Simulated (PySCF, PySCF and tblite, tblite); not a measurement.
# C₅H₁₁NSe: a path driven as rotation about a bond, and NMR exchange, part 2 of 2

PySCF and tblite. Atoms count from 0.

## 7. Shieldings, start: BHandHLYP/pcSseg-1

Job settings and geometry (Å):

```
{"job": {"kind": "nmr", "xc": "BHandHLYP", "basis": "pcSseg-1", "pop": false}, "charge": 0, "multiplicity": 1}
C      3.541706     0.054338    -0.635263
Se     2.061021     0.018595     0.631339
C      0.761428    -0.671544    -0.593255
C     -0.576608    -0.653617    -0.574991
N     -1.465009    -0.185380     0.353255
C     -1.001600     0.582120     1.478129
C     -2.806370     0.117154    -0.079796
H      3.293214     0.716648    -1.461493
H      4.415088     0.426549    -0.106585
H      3.729298    -0.954395    -0.997130
H      1.250217    -1.202563    -1.397395
H     -1.067440    -1.138233    -1.412564
H     -1.809312     0.668273     2.204843
H     -0.164329     0.064936     1.951756
H     -0.673600     1.589574     1.193388
H     -3.108490    -0.572605    -0.865854
H     -2.896671     1.142685    -0.462381
H     -3.491304     0.003783     0.762342
```

Standard output:

```text
coarse grid: 65544 points
cycle   1  E = -2652.9085706728  dE = -7.754e-02  |g| = 5.997e-01  |ddm| = 3.814e+00
cycle   2  E = -2652.9328807488  dE = -2.431e-02  |g| = 2.903e-01  |ddm| = 4.814e-01
cycle   3  E = -2652.9392714286  dE = -6.391e-03  |g| = 9.936e-02  |ddm| = 2.151e-01
cycle   4  E = -2652.9409804255  dE = -1.709e-03  |g| = 3.666e-02  |ddm| = 1.042e-01
cycle   5  E = -2652.9412950757  dE = -3.147e-04  |g| = 6.952e-03  |ddm| = 3.277e-02
cycle   6  E = -2652.9413047835  dE = -9.708e-06  |g| = 2.335e-03  |ddm| = 1.030e-02
final grid: 139200 points
cycle   7  E = -2652.9413244780  dE = -1.962e-07  |g| = 2.485e-03  |ddm| = 5.583e-03
cycle   8  E = -2652.9413241970  dE =  2.810e-07  |g| = 2.874e-03  |ddm| = 5.228e-03
cycle   9  E = -2652.9413258568  dE = -1.660e-06  |g| = 1.999e-04  |ddm| = 2.593e-03
cycle  10  E = -2652.9413258674  dE = -1.057e-08  |g| = 6.496e-05  |ddm| = 2.394e-04
cycle  11  E = -2652.9413258686  dE = -1.209e-09  |g| = 1.422e-05  |ddm| = 8.166e-05
cycle  12  E = -2652.9413258687  dE = -1.473e-10  |g| = 5.978e-06  |ddm| = 4.664e-05
converged SCF energy = -2652.9413258687

GIAO shielding tensors (ppm)
atom      isotropic    diamagn.    paramagn.     s11        s22        s33       span
  0 C      168.681     246.993     -78.312    146.173    171.798    188.073     41.900
  1 Se    1678.294    2999.993   -1321.699   1320.262   1542.708   2171.912    851.650
  2 C       88.607     256.343    -167.736     18.882    111.682    135.256    116.374
  3 C       40.178     252.503    -212.325    -68.566     70.503    118.595    187.161
  4 N      197.852     328.826    -130.973    144.548    192.401    256.609    112.060
  5 C      146.961     247.041    -100.079    131.404    133.292    176.188     44.785
  6 C      141.437     242.160    -100.722    111.887    127.176    185.248     73.360
  7 H       29.705      30.153      -0.448     23.560     27.696     37.858     14.298
  8 H       30.324      28.528       1.796     24.583     26.849     39.540     14.957
  9 H       29.785      29.384       0.401     23.877     27.505     37.972     14.095
 10 H       28.118      33.959      -5.841     22.562     28.652     33.139     10.577
 11 H       25.847      33.018      -7.172     21.912     25.499     30.128      8.216
 12 H       29.642      30.720      -1.078     24.984     28.316     35.625     10.641
 13 H       28.510      31.930      -3.419     22.295     29.707     33.528     11.233
 14 H       28.886      31.500      -2.614     24.258     28.547     33.853      9.594
 15 H       29.226      29.075       0.151     25.242     27.271     35.166      9.924
 16 H       29.200      28.922       0.278     24.935     27.010     35.654     10.719
 17 H       29.353      28.407       0.946     24.962     27.032     36.065     11.103
```

It took 33 s on 1 thread of Arm Neoverse V2, shared host; peak memory 0.83 GiB.

In short: HOMO -5.82 eV, LUMO 1.64 eV; dipole 1.63 D.

## 8. Shieldings, saddle of leg 1: BHandHLYP/pcSseg-1

Job settings and geometry (Å):

```
{"job": {"kind": "nmr", "xc": "BHandHLYP", "basis": "pcSseg-1", "pop": false}, "charge": 0, "multiplicity": 1}
C      3.388906    -0.903250    -0.416561
Se     1.647352    -0.674505     0.457743
C      0.763311     0.123655    -1.011589
C     -0.505435     0.450942    -0.822262
N     -1.053310     0.164514     0.460380
C     -1.469270     1.377960     1.138974
C     -2.137213    -0.796061     0.368148
H      3.778530     0.068622    -0.709640
H      4.060590    -1.366491     0.300202
H      3.277477    -1.548069    -1.284899
H      1.318460     0.275588    -1.924175
H     -1.133156     0.916393    -1.580244
H     -1.801453     1.125118     2.144915
H     -0.615220     2.049726     1.211244
H     -2.287190     1.895433     0.614794
H     -1.766658    -1.697387    -0.117832
H     -2.995753    -0.410061    -0.202305
H     -2.469968    -1.052125     1.373106
```

Standard output:

```text
coarse grid: 65544 points
cycle   1  E = -2652.9034910698  dE = -1.344e-01  |g| = 6.086e-01  |ddm| = 3.760e+00
cycle   2  E = -2652.9315956270  dE = -2.810e-02  |g| = 2.751e-01  |ddm| = 5.350e-01
cycle   3  E = -2652.9377148300  dE = -6.119e-03  |g| = 6.702e-02  |ddm| = 2.452e-01
cycle   4  E = -2652.9382741750  dE = -5.593e-04  |g| = 2.395e-02  |ddm| = 7.027e-02
cycle   5  E = -2652.9384072784  dE = -1.331e-04  |g| = 5.265e-03  |ddm| = 2.845e-02
cycle   6  E = -2652.9384127626  dE = -5.484e-06  |g| = 2.030e-03  |ddm| = 6.220e-03
final grid: 139200 points
cycle   7  E = -2652.9384083976  dE =  1.692e-07  |g| = 2.384e-03  |ddm| = 4.383e-03
cycle   8  E = -2652.9384076941  dE =  7.034e-07  |g| = 2.970e-03  |ddm| = 4.606e-03
cycle   9  E = -2652.9384096645  dE = -1.970e-06  |g| = 1.981e-04  |ddm| = 2.473e-03
cycle  10  E = -2652.9384096729  dE = -8.435e-09  |g| = 2.689e-05  |ddm| = 2.102e-04
cycle  11  E = -2652.9384096732  dE = -3.242e-10  |g| = 1.024e-05  |ddm| = 5.539e-05
converged SCF energy = -2652.9384096732

GIAO shielding tensors (ppm)
atom      isotropic    diamagn.    paramagn.     s11        s22        s33       span
  0 C      173.506     246.944     -73.438    155.214    175.945    189.360     34.146
  1 Se    1628.416    2999.172   -1370.756   1178.497   1567.855   2138.896    960.399
  2 C       39.419     257.551    -218.132    -65.310     67.279    116.288    181.598
  3 C       40.112     255.257    -215.145    -70.620     74.059    116.897    187.516
  4 N      204.758     323.553    -118.795    176.639    198.188    239.446     62.808
  5 C      141.383     244.966    -103.583    120.126    120.930    183.092     62.966
  6 C      141.378     244.976    -103.598    120.062    120.989    183.082     63.020
  7 H       29.802      29.584       0.218     23.545     27.672     38.188     14.643
  8 H       30.509      28.753       1.756     24.883     27.167     39.478     14.596
  9 H       29.800      29.583       0.217     23.542     27.671     38.188     14.645
 10 H       25.864      33.792      -7.928     23.045     25.029     29.516      6.470
 11 H       26.434      33.158      -6.725     24.698     26.213     28.390      3.692
 12 H       29.494      30.214      -0.719     25.453     26.835     36.195     10.743
 13 H       29.404      30.625      -1.221     24.253     28.555     35.403     11.150
 14 H       29.968      29.700       0.268     26.409     27.362     36.133      9.724
 15 H       29.402      30.634      -1.232     24.244     28.577     35.385     11.141
 16 H       29.968      29.708       0.261     26.409     27.361     36.134      9.725
 17 H       29.495      30.220      -0.726     25.461     26.830     36.193     10.733
```

Wall time 32 s (1 thread of Arm Neoverse V2, shared host); peak memory 0.94 GiB.

Key values: HOMO -6.53 eV, LUMO 1.48 eV; dipole 1.13 D.

## 9. Single-point energy: BHandHLYP/pcSseg-1

Job settings and geometry (Å):

```
{"job": {"kind": "sp", "xc": "BHandHLYP", "basis": "pcSseg-1", "pop": false}, "charge": 0, "multiplicity": 1}
C      3.714826    -0.882225    -0.753265
Se     2.157032    -0.813057     0.417230
C      0.972459    -0.005666    -0.832551
C     -0.302738     0.332503    -0.673704
N     -1.128097     0.180129     0.480060
C     -1.318773    -1.210359     0.840530
C     -0.649286     0.957093     1.605591
H      3.986774     0.127165    -1.052328
H      4.526169    -1.331830    -0.187919
H      3.486146    -1.493640    -1.622828
H      1.459095     0.178768    -1.780741
H     -0.822268     0.789074    -1.511417
H     -2.074577    -1.266052     1.623518
H     -1.671337    -1.759014    -0.031372
H     -0.394848    -1.685273     1.212639
H     -0.513202     1.990964     1.292333
H      0.304198     0.577640     2.011206
H     -1.398522     0.922188     2.396052
```

Standard output:

```text
coarse grid: 65544 points
cycle   1  E = -2652.8980688678  dE = -1.461e-01  |g| = 6.071e-01  |ddm| = 3.782e+00
cycle   2  E = -2652.9233262556  dE = -2.526e-02  |g| = 2.918e-01  |ddm| = 4.784e-01
cycle   3  E = -2652.9293109571  dE = -5.985e-03  |g| = 8.414e-02  |ddm| = 2.506e-01
cycle   4  E = -2652.9302775802  dE = -9.666e-04  |g| = 2.580e-02  |ddm| = 9.478e-02
cycle   5  E = -2652.9304347000  dE = -1.571e-04  |g| = 7.633e-03  |ddm| = 3.143e-02
cycle   6  E = -2652.9304473827  dE = -1.268e-05  |g| = 1.933e-03  |ddm| = 8.588e-03
cycle   7  E = -2652.9304484337  dE = -1.051e-06  |g| = 4.842e-04  |ddm| = 2.545e-03
final grid: 139200 points
cycle   8  E = -2652.9305040915  dE = -5.142e-08  |g| = 4.808e-04  |ddm| = 1.498e-03
cycle   9  E = -2652.9305040830  dE =  8.524e-09  |g| = 5.170e-04  |ddm| = 8.261e-04
cycle  10  E = -2652.9305041521  dE = -6.912e-08  |g| = 4.823e-05  |ddm| = 4.467e-04
cycle  11  E = -2652.9305041526  dE = -4.702e-10  |g| = 1.101e-05  |ddm| = 4.493e-05
converged SCF energy = -2652.9305041526
```

Run time: 15 s. Hardware: 1 thread of Arm Neoverse V2, shared host; peak memory 0.74 GiB.

In short: HOMO -6.87 eV, LUMO 1.35 eV; dipole 1.72 D.

## 10. Barriers, rates and exchange

Job settings and geometry (Å):

```
{"job": {"smiles": "C[Se]/C=C\\N(C)C", "charge": 0, "mult": 1, "motion": "rotation", "what": "enamine", "atoms": [3, 4], "drives": [{"terms": [["t", [2, 3, 4, 5], 0.25], ["t", [2, 3, 4, 6], 0.25], ["t", [11, 3, 4, 5], 0.25], ["t", [11, 3, 4, 6], 0.25]], "by": 180, "n": 12}], "flip": [3, 4], "study": "path", "level": {"kind": "nmr", "xc": "BHandHLYP", "basis": "pcSseg-1"}, "fields": [60, 300, 400], "first": 1, "seed": 375, "kind": "path"}, "charge": 0, "multiplicity": 1}
C      3.541706     0.054338    -0.635263
Se     2.061021     0.018595     0.631339
C      0.761428    -0.671544    -0.593255
C     -0.576608    -0.653617    -0.574991
N     -1.465009    -0.185380     0.353255
C     -1.001600     0.582120     1.478129
C     -2.806370     0.117154    -0.079796
H      3.293214     0.716648    -1.461493
H      4.415088     0.426549    -0.106585
H      3.729298    -0.954395    -0.997130
H      1.250217    -1.202563    -1.397395
H     -1.067440    -1.138233    -1.412564
H     -1.809312     0.668273     2.204843
H     -0.164329     0.064936     1.951756
H     -0.673600     1.589574     1.193388
H     -3.108490    -0.572605    -0.865854
H     -2.896671     1.142685    -0.462381
H     -3.491304     0.003783     0.762342
```

Standard output:

```text
stationary points (kcal/mol above the start)
  n  kind          group   xTB      DFT    lowest mode
  0  minimum      C1       0.00     0.00      34.1
  1  saddle       Cs       4.43     1.65     -43.9
  2  saddle       Cs       7.25     6.08     -79.2
  3  minimum      C1       0.00     0.00      34.0

GFN2-xTB energies: T/K, barrier G, reaction G (kcal/mol), k forward, k back (1/s)
 150.00     4.30     0.01   1.67e+06   1.72e+06
 200.00     4.47     0.01   5.49e+07    5.6e+07
 250.00     4.65     0.01   4.48e+08   4.57e+08
 298.15     4.85     0.01   1.76e+09   1.79e+09
 350.00     5.07     0.01   5.08e+09   5.16e+09
 400.00     5.29     0.01    1.1e+10   1.12e+10
 500.00     5.76     0.01   3.35e+10   3.39e+10

BHandHLYP/pcSseg-1 + D3(BJ) energies: T/K, barrier G, reaction G (kcal/mol), k forward, k back (1/s)
 150.00     1.52     0.01   1.92e+10   1.96e+10
 200.00     1.68     0.01   6.08e+10   6.19e+10
 250.00     1.87     0.01   1.22e+11   1.24e+11
 298.15     2.06     0.01   1.92e+11   1.95e+11
 350.00     2.28     0.01   2.75e+11   2.79e+11
 400.00     2.50     0.01   3.58e+11   3.63e+11
 500.00     2.97     0.01   5.28e+11   5.35e+11
```

Barriers by level (kcal/mol; entropies in cal/(mol K)). Zero-point and thermal terms come from xTB in every row. ΔG‡ leaves symmetry out; the rate counts one path and all 2 saddles; effective ΔG‡, where given, is the barrier that would give that rate by Eyring's equation alone:

```tsv
level	ΔE‡	with zero-point	ΔH‡	ΔS‡	ΔG‡ (298 K)	ΔE of reaction	k at 298 K (1/s)	effective ΔG‡
GFN2-xTB	4.43	4.05	3.43	-4.7	4.85	0.00	1.8e+09	4.84
BHandHLYP/pcSseg-1 + D3(BJ)	1.65	1.26	0.64	-4.7	2.06	0.00	1.9e+11	2.06
```

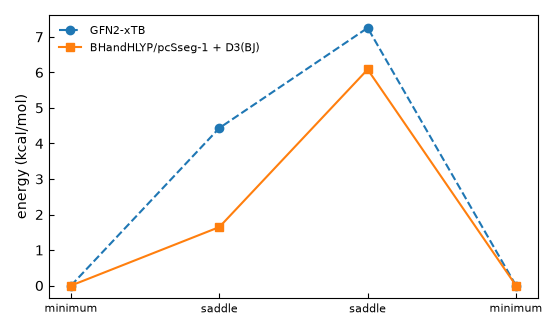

The xTB stationary points, at both levels.

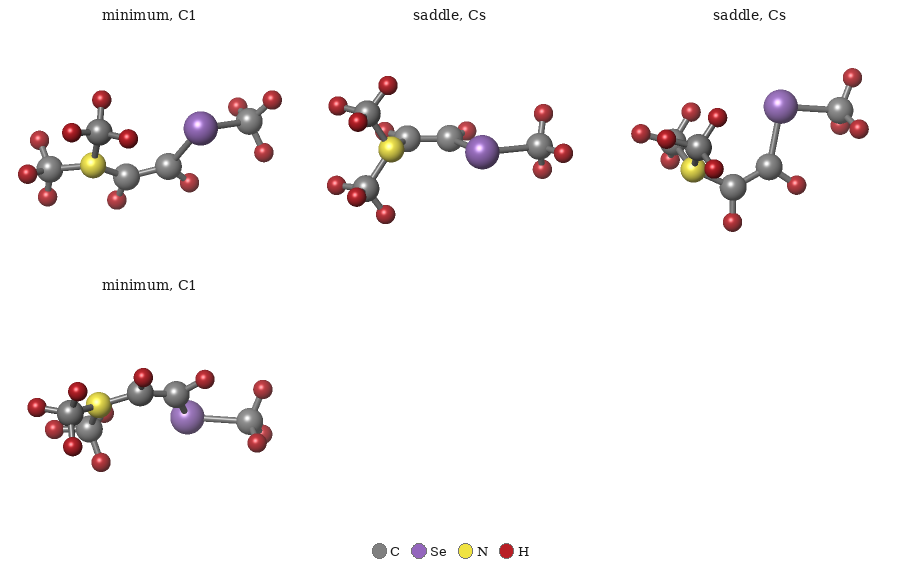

The stationary points in order.

Sites that the driver pairs across this motion, and where their lines would merge (no couplings; faster rotations or exchange between molecules can average them sooner):

```tsv
nucleus	sites: shielding (ppm)	proton frequency (MHz)	spread (Hz)	coalescence (K)	lines at 298 K
$^{13}$C	C5: 147.0; C6: 141.4	60	83	below 40	1
$^{13}$C	C5: 147.0; C6: 141.4	300	417	below 40	1
$^{13}$C	C5: 147.0; C6: 141.4	400	556	below 40	1
$^{1}$H	H12, H13, H14: 29.01; H15, H16, H17: 29.26	60	15	below 40	1
$^{1}$H	H12, H13, H14: 29.01; H15, H16, H17: 29.26	300	74	below 40	1
$^{1}$H	H12, H13, H14: 29.01; H15, H16, H17: 29.26	400	99	below 40	1
```

## 11. Results

This closing draws on all 2 parts.

| quantity | value |
| --- | --- |
| barrier (BHandHLYP/pcSseg-1 + D3(BJ)) | ΔE‡ 1.6, ΔG‡(298 K) 2.1 kcal/mol |
| barrier (GFN2-xTB) | ΔE‡ 4.4 kcal/mol |
| rate at 298 K | 1.9e+11 s⁻¹ |
| end of the path | the start, renumbered or mirrored |

**Reading.** The barrier is 1.6 kcal/mol at the DFT level (xTB: 4.4); with thermal terms and the count of paths the DFT value gives a rate of 1.9e+11 s⁻¹ at 298 K. An error of 1.4 kcal/mol changes that rate tenfold.
